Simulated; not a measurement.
# GeP2S4: a trial structure relaxed, part 3 of 3

Where does GeP2S4 go from the start given, K2PdBr4 type (P4/mmm, No. 123)?

DFT PBE, scalar-relativistic, plane waves, PAW. The steps go on from the part before.

### Step 5. Relaxing cell and atoms

Input file input.yaml:

```yaml
crystal:
  lattice:
    - [6.3147215817, 0.0, 0.0]
    - [0.0, 6.3147215817, 0.0]
    - [0.0, 0.0, 3.1429953201]
  atoms:
    - { symbol: Ge, position: [0.0, 0.0, 0.0] }
    - { symbol: P, position: [0.5, 0.0, 0.5] }
    - { symbol: P, position: [0.0, 0.5, 0.5] }
    - { symbol: S, position: [0.2618066318, 0.2618066318, 0.0] }
    - { symbol: S, position: [0.7381933682, 0.2618066318, 0.0] }
    - { symbol: S, position: [0.7381933682, 0.7381933682, 0.0] }
    - { symbol: S, position: [0.2618066318, 0.7381933682, 0.0] }
basis:
  ecutwfc: 420
kpoints:
  mp_grid: { grid: [6, 6, 12] }
hamiltonian:
  xc: pbe
scf:
  occupations: { method: gaussian, width: 0.1 }
output:
  forces: true
  stress: true
  eigenvalues: true
  write_density: true
  write_potential: true
  elf: true
  volumetric_format: npy
relax:
  adjacent_minimum: "off"
  f_tol: 0.01
  max_steps: 80
  cell: { stress_tol: 0.05 }
```

Command:

```
$ dft run input.yaml --threads 1 --pin off --max-ram 2560MiB --backend cpu --events-out ev --progress --plain --runs-dir out
```

The program printed:

```text
Warning: RAYON_NUM_THREADS=1 ignored (pool sized by the plan → 1); use --threads N
Engine: dft, aarch64-unknown-linux-gnu
Pseudopotentials: kind: paw
Pseudopotential: Ge, paw, valence charge 14, recommended cutoff 420 eV (normal), Ge.paw
Pseudopotential: P, paw, valence charge 5, recommended cutoff 420 eV (normal), P.paw
Pseudopotential: S, paw, valence charge 6, recommended cutoff 420 eV (normal), S.paw
Functional definition: PBE
  parameter kappa = 0.804
  parameter beta = 0.06672455060314922
  exchange = pbe_x(kappa = kappa, mu = beta*pi^2/3)
  correlation = pbe_c(beta = beta)
Crystal: 7 atoms, lattice volume = 125.329 Å³
Basis set: ecut = 420 eV, 2463 PW (Γ), exchange–correlation on 90×90×48 points (8 copies of the dense FFT grid, shifted against one another)
Bands: 31, of which v1, the nominal top of the filled ones, is band 24 counted from 1 (23 counted from 0)
Symmetry: 16 space group operations
Space group: P4/mmm (ITA 123), of the structure as read, at distance tolerance 5.0e-5 Å
k-points: 70 of 432
Non-local potential: Ge, projectors of the file, l = 0: 2, l = 1: 2, l = 2: 3, l = 3: 1
Non-local potential: P, projectors of the file, l = 0: 2, l = 1: 2, l = 2: 2
Non-local potential: S, projectors of the file, l = 0: 2, l = 1: 2, l = 2: 2
PAW form: soft (Blöchl's): semilocal exchange-correlation on the pseudo side does not see the compensation charge
PAW one-centre angular grid: Ge, 590 points (default); XC on 64 Gauss nodes
PAW one-centre angular grid: P, 110 points (default); XC on 64 Gauss nodes
PAW one-centre angular grid: S, 110 points (default); XC on 64 Gauss nodes
Initial density: superposition of atomic densities (neutral atoms: chi_scale 0, normalization atom), corrected by the library's trained network
Initial wavefunctions: pseudopotential atomic-orbital guess
Functional: x = pbe(κ = 0.804, μ = 0.2195149727645171), c = pbe(β = 0.06672455060314922)
SCF iter   1: F=—  HF=-9410.840369 eV  |F-HF|=—  |Δ(HF+E_count)|=         —  Δρ=2.73e-3  dr2=1.52e-2  ethr=1.77e-3  ⟨swp⟩=8.2  Hψ=10981  notcnv=0
preconditioner: auto → LDOS  [metal: Δε(μ)=0.011 eV  Ē_g=8.323 eV  σ=0.100 eV  W_gap=0.06  n_scr=30 (ndim 8)  ℏωp=20.4 eV  f_vac=0.014  D(μ)=2.69/eV (n_scr^D=8)  β→1.0]
SCF iter   2: F=—  HF=-9410.838187 eV  |F-HF|=—  |Δ(HF+E_count)|=   2.18e-3  Δρ=9.81e-4  dr2=3.09e-3  ethr=3.16e-5  ⟨swp⟩=2.3  Hψ=3872  notcnv=0  defer=8
SCF iter   3: F=—  HF=-9410.837612 eV  |F-HF|=—  |Δ(HF+E_count)|=   5.76e-4  Δρ=3.46e-4  dr2=4.49e-4  ethr=6.44e-6  ⟨swp⟩=2.0  Hψ=3076  notcnv=0  defer=8
SCF iter   4: F=—  HF=-9410.837531 eV  |F-HF|=—  |Δ(HF+E_count)|=   8.09e-5  Δρ=8.38e-5  dr2=1.30e-5  ethr=9.35e-7  ⟨swp⟩=2.0  Hψ=3023  notcnv=0  defer=8
SCF iter   5: F=—  HF=-9410.837676 eV  |F-HF|=—  |Δ(HF+E_count)|=   1.45e-4  Δρ=2.23e-5  dr2=1.01e-6  ethr=2.71e-8  ⟨swp⟩=2.2  Hψ=3359  notcnv=0  defer=8
SCF iter   6: F=-9410.837676 eV  HF=-9410.837676 eV  |F-HF|=2.25e-9  |Δ(HF+E_count)|=   3.34e-7  Δρ=7.01e-6  dr2=3.69e-8  ethr=2.08e-10  ⟨swp⟩=14.4  Hψ=17690  notcnv=0
SCF 1 converged in 6 iterations: F = -9410.837676 eV  dr2 = 3.69e-8
relax step   1: F+E_penalty+E_count = -9410.83767614 eV  Δ(F+E_penalty+E_count) = +0.000e0 eV  max|allowed force component| = 9.708e-2 eV/Å  Δτ_max = 0.0000 Å  P = -0.718 GPa  Ω = 125.329 Å³  (6 SCF iters, dr2 threshold 1.00e-7 eV, accepted)
Crystal: 7 atoms, lattice volume = 124.969 Å³
Basis set: ecut = 420 eV, 2447 PW (Γ), exchange–correlation on 90×90×48 points (8 copies of the dense FFT grid, shifted against one another)
Initial density: handed on by an earlier stage of this run
Initial wavefunctions: those handed on with the density
iter 1 solved again at ethr=4.16e-6 eV; its pass at ethr=3.10e-3 eV (dr2=2.00e-3 eV) is discarded
SCF iter   1: F=—  HF=-9410.844231 eV  |F-HF|=—  |Δ(HF+E_count)|=         —  Δρ=1.04e-3  dr2=2.07e-3  ethr=4.16e-6  ⟨swp⟩=2.3  Hψ=12197  notcnv=0
preconditioner: auto → LDOS  [metal: Δε(μ)=0.004 eV  Ē_g=8.343 eV  σ=0.100 eV  W_gap=0.02  n_scr=30 (ndim 8)  ℏωp=20.5 eV  f_vac=0.013  D(μ)=2.55/eV (n_scr^D=8)  β→1.0]
SCF iter   2: F=—  HF=-9410.843996 eV  |F-HF|=—  |Δ(HF+E_count)|=   2.35e-4  Δρ=6.35e-4  dr2=1.20e-3  ethr=4.16e-6  ⟨swp⟩=2.0  Hψ=3512  notcnv=0
SCF iter   3: F=—  HF=-9410.843733 eV  |F-HF|=—  |Δ(HF+E_count)|=   2.63e-4  Δρ=1.40e-4  dr2=5.41e-5  ethr=2.50e-6  ⟨swp⟩=2.0  Hψ=3168  notcnv=0
SCF iter   4: F=—  HF=-9410.843911 eV  |F-HF|=—  |Δ(HF+E_count)|=   1.78e-4  Δρ=3.28e-5  dr2=1.96e-6  ethr=1.13e-7  ⟨swp⟩=2.0  Hψ=3295  notcnv=0
SCF iter   5: F=-9410.843912 eV  HF=-9410.843912 eV  |F-HF|=5.12e-8  |Δ(HF+E_count)|=   2.15e-7  Δρ=8.46e-6  dr2=6.37e-8  ethr=1.46e-9  ⟨swp⟩=12.0  Hψ=16998  notcnv=0
SCF 2 converged in 5 iterations: F = -9410.843912 eV  dr2 = 6.37e-8
relax step   2: F+E_penalty+E_count = -9410.84391168 eV  Δ(F+E_penalty+E_count) = -6.236e-3 eV  max|allowed force component| = 7.962e-2 eV/Å  Δτ_max = 0.0028 Å  P = -0.245 GPa  Ω = 124.969 Å³  energy of the carried Pulay correction = +3.710e-5 eV  (5 SCF iters, dr2 threshold 7.00e-7 eV, accepted)
Crystal: 7 atoms, lattice volume = 124.770 Å³
iter 1 solved again at ethr=3.83e-7 eV; its pass at ethr=3.10e-3 eV (dr2=1.84e-4 eV) is discarded
SCF iter   1: F=—  HF=-9410.847331 eV  |F-HF|=—  |Δ(HF+E_count)|=         —  Δρ=4.88e-4  dr2=1.50e-4  ethr=3.83e-7  ⟨swp⟩=3.4  Hψ=11963  notcnv=0
preconditioner: auto → LDOS  [metal: Δε(μ)=0.023 eV  Ē_g=8.358 eV  σ=0.100 eV  W_gap=0.13  n_scr=30 (ndim 8)  ℏωp=20.5 eV  f_vac=0.014  D(μ)=2.70/eV (n_scr^D=8)  β→1.0]
SCF iter   2: F=—  HF=-9410.847404 eV  |F-HF|=—  |Δ(HF+E_count)|=   7.32e-5  Δρ=9.37e-5  dr2=1.17e-5  ethr=3.13e-7  ⟨swp⟩=2.0  Hψ=3397  notcnv=0
SCF iter   3: F=—  HF=-9410.847401 eV  |F-HF|=—  |Δ(HF+E_count)|=   2.76e-6  Δρ=2.33e-5  dr2=9.91e-7  ethr=2.43e-8  ⟨swp⟩=2.0  Hψ=3489  notcnv=0
SCF iter   4: F=-9410.847401 eV  HF=-9410.847401 eV  |F-HF|=6.72e-8  |Δ(HF+E_count)|=   2.41e-7  Δρ=6.22e-6  dr2=7.97e-8  ethr=1.46e-9  ⟨swp⟩=12.2  Hψ=16870  notcnv=0
SCF 3 converged in 4 iterations: F = -9410.847401 eV  dr2 = 7.97e-8
relax step   3: F+E_penalty+E_count = -9410.84740079 eV  Δ(F+E_penalty+E_count) = -3.489e-3 eV  max|allowed force component| = 2.520e-2 eV/Å  Δτ_max = 0.0094 Å  P = +0.033 GPa  Ω = 124.770 Å³  energy of the carried Pulay correction = +5.770e-5 eV  (4 SCF iters, dr2 threshold 7.00e-7 eV, accepted)
Crystal: 7 atoms, lattice volume = 124.904 Å³
iter 1 solved again at ethr=1.93e-7 eV; its pass at ethr=3.10e-3 eV (dr2=9.26e-5 eV) is discarded
SCF iter   1: F=—  HF=-9410.847760 eV  |F-HF|=—  |Δ(HF+E_count)|=         —  Δρ=2.60e-4  dr2=8.98e-5  ethr=1.93e-7  ⟨swp⟩=3.0  Hψ=10733  notcnv=0
preconditioner: auto → LDOS  [metal: Δε(μ)=0.036 eV  Ē_g=8.358 eV  σ=0.100 eV  W_gap=0.20  n_scr=30 (ndim 8)  ℏωp=20.5 eV  f_vac=0.014  D(μ)=2.70/eV (n_scr^D=8)  β→1.0]
SCF iter   2: F=—  HF=-9410.847777 eV  |F-HF|=—  |Δ(HF+E_count)|=   1.73e-5  Δρ=6.53e-5  dr2=8.66e-6  ethr=1.87e-7  ⟨swp⟩=2.1  Hψ=3196  notcnv=0
SCF iter   3: F=—  HF=-9410.847775 eV  |F-HF|=—  |Δ(HF+E_count)|=   2.68e-6  Δρ=1.68e-5  dr2=8.47e-7  ethr=1.80e-8  ⟨swp⟩=2.5  Hψ=4033  notcnv=0
SCF iter   4: F=—  HF=-9410.847775 eV  |F-HF|=—  |Δ(HF+E_count)|=   1.47e-7  Δρ=5.95e-6  dr2=6.10e-8  ethr=1.77e-9  ⟨swp⟩=2.0  Hψ=3845  notcnv=0
SCF iter   5: F=-9410.847774 eV  HF=-9410.847774 eV  |F-HF|=7.20e-10  |Δ(HF+E_count)|=   1.88e-8  Δρ=1.48e-6  dr2=4.06e-9  ethr=8.27e-11  ⟨swp⟩=9.9  Hψ=14848  notcnv=0
SCF 4 converged in 5 iterations: F = -9410.847774 eV  dr2 = 4.06e-9
relax step   4: F+E_penalty+E_count = -9410.84777450 eV  Δ(F+E_penalty+E_count) = -3.737e-4 eV  max|allowed force component| = 3.337e-3 eV/Å  Δτ_max = 0.0043 Å  P = +0.076 GPa  Ω = 124.904 Å³  energy of the carried Pulay correction = +4.387e-5 eV  (5 SCF iters, dr2 threshold 3.97e-8 eV, accepted)
Crystal: 7 atoms, lattice volume = 125.092 Å³
iter 1 solved again at ethr=8.26e-8 eV; its pass at ethr=3.10e-3 eV (dr2=3.97e-5 eV) is discarded
SCF iter   1: F=—  HF=-9410.847816 eV  |F-HF|=—  |Δ(HF+E_count)|=         —  Δρ=1.10e-4  dr2=3.58e-5  ethr=8.26e-8  ⟨swp⟩=3.2  Hψ=11097  notcnv=0
preconditioner: auto → LDOS  [metal: Δε(μ)=0.039 eV  Ē_g=8.351 eV  σ=0.100 eV  W_gap=0.21  n_scr=30 (ndim 8)  ℏωp=20.5 eV  f_vac=0.015  D(μ)=2.70/eV (n_scr^D=8)  β→1.0]
SCF iter   2: F=—  HF=-9410.847829 eV  |F-HF|=—  |Δ(HF+E_count)|=   1.23e-5  Δρ=4.76e-5  dr2=7.81e-6  ethr=7.47e-8  ⟨swp⟩=2.0  Hψ=3045  notcnv=0
SCF iter   3: F=—  HF=-9410.847822 eV  |F-HF|=—  |Δ(HF+E_count)|=   6.37e-6  Δρ=1.85e-5  dr2=1.54e-6  ethr=1.63e-8  ⟨swp⟩=2.0  Hψ=3228  notcnv=0
SCF iter   4: F=—  HF=-9410.847822 eV  |F-HF|=—  |Δ(HF+E_count)|=   3.03e-7  Δρ=4.52e-6  dr2=7.09e-8  ethr=3.20e-9  ⟨swp⟩=2.0  Hψ=2978  notcnv=0
SCF iter   5: F=-9410.847822 eV  HF=-9410.847822 eV  |F-HF|=9.06e-10  |Δ(HF+E_count)|=   8.88e-9  Δρ=1.14e-6  dr2=2.47e-9  ethr=5.05e-11  ⟨swp⟩=9.9  Hψ=14609  notcnv=0
SCF 5 converged in 5 iterations: F = -9410.847822 eV  dr2 = 2.47e-9
relax step   5: F+E_penalty+E_count = -9410.84782200 eV  Δ(F+E_penalty+E_count) = -4.750e-5 eV  max|allowed force component| = 3.782e-4 eV/Å  Δτ_max = 0.0015 Å  P = +0.011 GPa  Ω = 125.092 Å³  energy of the carried Pulay correction = +2.449e-5 eV  (5 SCF iters, dr2 threshold 2.42e-8 eV, accepted)
Initial wavefunctions: pseudopotential atomic-orbital guess (no wavefunctions were taken with the density)
iter 1 solved again at ethr=1.11e-7 eV; its pass at ethr=3.10e-3 eV (dr2=5.32e-5 eV) is discarded
SCF iter   1: F=—  HF=-9410.847616 eV  |F-HF|=—  |Δ(HF+E_count)|=         —  Δρ=1.11e-4  dr2=3.27e-7  ethr=1.11e-7  ⟨swp⟩=4.1  Hψ=17289  notcnv=0
preconditioner: auto → LDOS  [metal: Δε(μ)=0.038 eV  Ē_g=8.351 eV  σ=0.100 eV  W_gap=0.21  n_scr=30 (ndim 8)  ℏωp=20.5 eV  f_vac=0.014  D(μ)=2.71/eV (n_scr^D=8)  β→1.0]
SCF iter   2: F=—  HF=-9410.847804 eV  |F-HF|=—  |Δ(HF+E_count)|=   1.88e-4  Δρ=2.00e-6  dr2=7.00e-9  ethr=6.82e-10  ⟨swp⟩=2.5  Hψ=4004  notcnv=0
SCF iter   3: F=—  HF=-9410.847804 eV  |F-HF|=—  |Δ(HF+E_count)|=   7.54e-9  Δρ=1.30e-6  dr2=5.86e-9  ethr=1.46e-11  ⟨swp⟩=2.9  Hψ=4139  notcnv=0
SCF iter   4: F=—  HF=-9410.847804 eV  |F-HF|=—  |Δ(HF+E_count)|=   1.68e-9  Δρ=3.48e-7  dr2=3.64e-10  ethr=1.22e-11  ⟨swp⟩=2.0  Hψ=3863  notcnv=0
SCF iter   5: F=-9410.847804 eV  HF=-9410.847804 eV  |F-HF|=2.36e-11  |Δ(HF+E_count)|=  6.73e-11  Δρ=8.86e-8  dr2=2.84e-11  ethr=1.00e-12  ⟨swp⟩=8.8  Hψ=12327  notcnv=0
SCF 6 converged in 5 iterations: F = -9410.847804 eV  dr2 = 2.84e-11
relax step   6: F+E_penalty+E_count = -9410.84780425 eV  Δ(F+E_penalty+E_count) = +1.775e-5 eV  max|allowed force component| = 3.825e-4 eV/Å  Δτ_max = 0.0000 Å  P = +0.011 GPa  Ω = 125.092 Å³  stress off target by 2.24e-2 GPa  SCF on the basis re-selected at this cell (its energy is not comparable with the rows above)  (5 SCF iters)
basis re-selected at this cell: Δ(F+E_penalty+E_count) = +1.775e-5 eV, ΔP = +0.000 GPa vs the last step (what re-selecting the basis moved, of the pressure what is left beyond the Pulay correction that the steps carried, after the strain that the cell walked since its last selection, with what the two solves' SCF thresholds leave and, on support functions, any second-order correction that the steps lacked; it is no measure of the basis error at this ecutwfc). This SCF's stress stands 2.24e-2 GPa from its target on what of the cell is left free (relax.cell.stress_tol is 5.00e-2 GPa) and its largest allowed force component is 3.83e-4 eV/Å (relax.f_tol is 1.00e-2 eV/Å): within both
SCF converged after 5 iterations
Free energy (F): -9410.847804 eV
Harris-Foulkes:  -9410.847804 eV  (|F-HF|=2.36e-11)
Internal energy: -9410.834268 eV  (E = F + TS)
E sigma→0 (E₀):  -9410.841036 eV
Entropy (-TS):   -0.013537 eV (-1.934 meV/atom)
Fermi energy:    8.194275 eV
--- Per-component energies (eV) ---
  E_band       = -92.021892
  E_kinetic    = 667.032483
  E_local      = -3409.433494  (includes V_loc(G=0)·N_el)
  E_nonlocal   = 602.617874
  E_hartree    = 1462.807306
  E_xc         = -581.237863
  E_vxc        = -528.939778  (∫ρ·V_xc dr)
  E_paw        = -5559.971205  (= ΣΔE_a)
  E_vpaw       = -348.914131  (= ΣTr[D̂ρ^β])
  E_aug_tail   = 0.000290  (compensation charges beyond the density's cutoff)
  E_ewald      = -2592.649660
  E_smearing   = -0.013537  (= −TS)
  E_closure    = 0.000000  (closes the sum)
  Σ components = -9410.847804   (vs F -9410.847804, Δ=0.00e0)
--- Forces (eV/Å), atoms counted from 1 ---
  atom   1  Ge    -0.00000000     0.00000000    -0.00000000
  atom   2  P      0.00000000    -0.00000000     0.00000000
  atom   3  P     -0.00000000     0.00000000    -0.00000000
  atom   4  S      0.00038254     0.00038254    -0.00000000
  atom   5  S     -0.00038254     0.00038254     0.00000000
  atom   6  S     -0.00038254    -0.00038254     0.00000000
  atom   7  S      0.00038254    -0.00038254    -0.00000000
  max |Σ_I F_I| component: 1.04e-17 eV/Å
--- Stress (GPa, compression-positive) ---
        0.005782      -0.000000       0.000000
       -0.000000       0.005782       0.000000
        0.000000       0.000000       0.022358
  P = ⅓ Tr σ = 0.0113 GPa (0.113 kbar)
--- Band table (eV; the first three rows and the last of 70) ---
  k-point 0: bands = ["-16.7369", "-16.6813", "-16.6557", "-16.6557", "-16.6157", "-7.5940", "-5.4245", "-5.4245", "-3.9380", "-3.6586", "-1.6837", "0.4888", "1.5772", "1.5772", "5.6789", "5.6789", "5.8849", "7.3319", "7.4716", "7.6165", "7.7336", "7.7561", "7.7561", "8.1986", "8.1986", "8.5794", "9.0133", "11.6550", "12.3047", "12.3556", "12.3556"]
  k-point 1: bands = ["-16.7337", "-16.6811", "-16.6569", "-16.6569", "-16.6155", "-7.5183", "-5.3658", "-5.3658", "-3.8874", "-3.5697", "-1.6268", "0.4423", "1.6551", "1.6551", "5.4516", "5.7189", "5.7189", "6.7547", "6.8007", "6.8007", "7.5123", "7.5218", "7.7609", "8.2090", "8.9516", "8.9516", "9.6105", "11.0661", "11.8607", "11.8607", "12.4938"]
  k-point 2: bands = ["-16.7248", "-16.6805", "-16.6601", "-16.6601", "-16.6151", "-7.2967", "-5.1975", "-5.1975", "-3.7433", "-3.3052", "-1.4821", "0.2702", "1.8842", "1.8842", "4.7402", "5.3415", "5.5038", "5.5038", "5.9045", "5.9045", "7.3194", "7.6648", "7.8051", "7.8585", "9.6810", "9.6810", "9.7523", "10.3371", "10.7645", "10.7645", "11.3907"]
  k-point 69: bands = ["-16.6883", "-16.6785", "-16.6731", "-16.6731", "-16.6135", "-5.0964", "-4.6322", "-4.6322", "-4.2456", "-1.8191", "-1.8191", "1.6761", "1.8292", "2.2705", "3.2243", "3.2243", "4.4682", "4.4682", "4.9561", "5.3088", "5.3926", "5.3926", "5.4788", "6.7319", "6.7633", "7.6383", "10.2017", "10.2017", "10.9821", "11.3035", "11.5517"]
--- Relaxed structure (5 steps of the walk, 5 accepted, 1 SCFs on fresh bases) ---
  F+E_penalty+E_count = -9410.84780425 eV   max|allowed force component| = 3.825e-4 eV/Å   (the final SCF, on the basis selected at the relaxed cell)
  cell:  # Å, volume = 125.0916 Å³
    - [6.284994395915846, 9.872732056766674e-34, 0.0]
    - [9.872732056766674e-34, 6.284994395915846, 0.0]
    - [0.0, 0.0, 3.1667835178797037]
  atoms:
    - { symbol: Ge, position: [-1.0792217829435782e-19, -2.4527767794172347e-20, 0.0] }
    - { symbol: P, position: [0.5, -2.4527767794172368e-20, 0.5000000000000001] }
    - { symbol: P, position: [-1.0792217829435839e-19, 0.5, 0.5000000000000001] }
    - { symbol: S, position: [0.26042157671632205, 0.26042157671632205, 0.0] }
    - { symbol: S, position: [0.739578423283678, 0.26042157671632205, 0.0] }
    - { symbol: S, position: [0.739578423283678, 0.739578423283678, 0.0] }
    - { symbol: S, position: [0.26042157671632205, 0.739578423283678, 0.0] }
```

Run time: 94 s. Hardware: 1 thread of Arm Neoverse V2, shared host; peak memory 0.52 GiB.

Step by step:

```
step  energy from step 1 (eV/cell)  largest force component (eV/Å)  pressure (GPa)  volume (Å³)
   1                        0.0000                          0.0971           -0.72       125.33
   2                       -0.0062                          0.0796           -0.25       124.97
   3                       -0.0097                          0.0252            0.03       124.77
   4                       -0.0101                          0.0033            0.08       124.90
   5                       -0.0101                          0.0004            0.01       125.09
   6                       -0.0101                          0.0004            0.01       125.09
```

Step 1 is the start. Step 6 repeats the geometry before it on a plane-wave basis chosen anew for that cell, so its energy need not be comparable with the rows above.

|  | before | after | change |
| --- | --- | --- | --- |
| a (Å) | 6.315 | 6.285 | -0.5 % |
| b (Å) | 6.315 | 6.285 | -0.5 % |
| c (Å) | 3.143 | 3.167 | +0.8 % |
| volume (Å³/atom) | 17.90 | 17.87 | -0.2 % |
| shortest distance (Å) | 2.338 | 2.315 | -1.0 % |
| space group (0.01 Å) | P4/mmm | P4/mmm | same |

Forces and stress were held to the start's 16 operations: a distortion of lower symmetry was not tested.

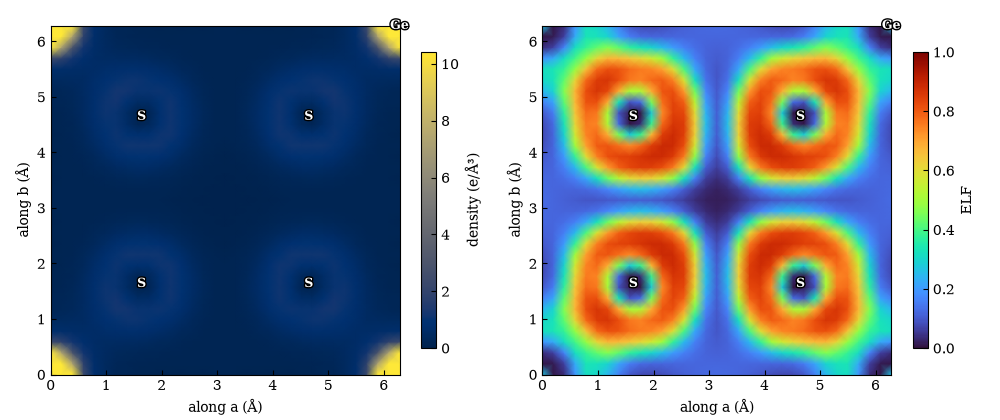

Density (left) and ELF (right) in a lattice plane of the grid's cell (edges 6.28 and 6.28 Å, at 0.000 of the third edge), which holds Ge and S. Only atoms in the plane are labelled; the density scale stops at 10.41 e/Å³. Both are smooth fields of the valence electrons: close to the nuclei they are not physical.

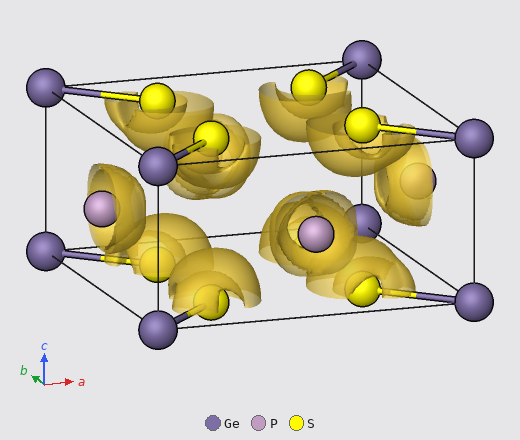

Surface of ELF = 0.80, drawn in one cell.

The highest ELF values outside the cores: 0.89 beside S, off the lines to its neighbours, 0.8 Å from S; 0.86 on the S–Ge line, 0.8 Å from S; 0.84 in the shell around P, 0.8 Å from P.

### Step 6. Results

The summary covers parts 1 to 3. Changes of volume or cell count from the first structure of part 1.

Formation energies count from the elements, computed with the same settings in runs not shown here.

```
                          quantity                                                                      value
                              cell  a = 6.285 Å, b = 6.285 Å, c = 3.167 Å, α = 90.00°, β = 90.00°, γ = 90.00°
                       space group                                                           P4/mmm (No. 123)
                            volume                                                              17.87 Å³/atom
                   gap on the mesh                                                               none (metal)
formation energy from the elements                                                             +0.532 eV/atom
```

In words: The space group stayed P4/mmm, and from the first guess the volume went from 22.36 to 17.87 Å³/atom. The formation energy of +0.53 eV/atom is positive, so the elements lie lower than this structure; another structure of the compound can lie lower.
